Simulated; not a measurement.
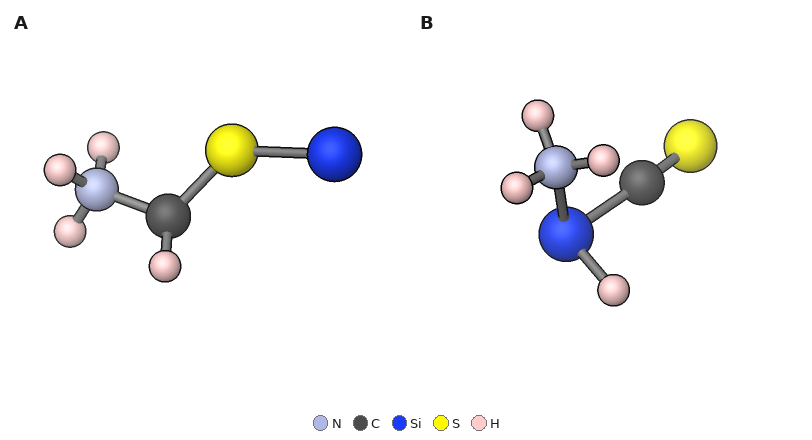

2 stationary structures of one formula. Charge +1, singlet. Geometries: PBE-D4/def2-SVP. Electronic energies: PBE-D4/def2-SVP, without zero-point energy. No frequency run is at hand to confirm each as a minimum. Each is one conformer, not always the lowest.

Question: Rank them by energy, lowest first.

Answer: B is lowest (C1); A lies 33.4 kcal/mol above it (C1).

Of two timed runs behind this (inputs of 8 atoms), the shorter took 25 s of wall time and the longer 29 s, on 2 threads of Intel Xeon at 2.6 GHz. The hosts were shared, and the program was a development build.
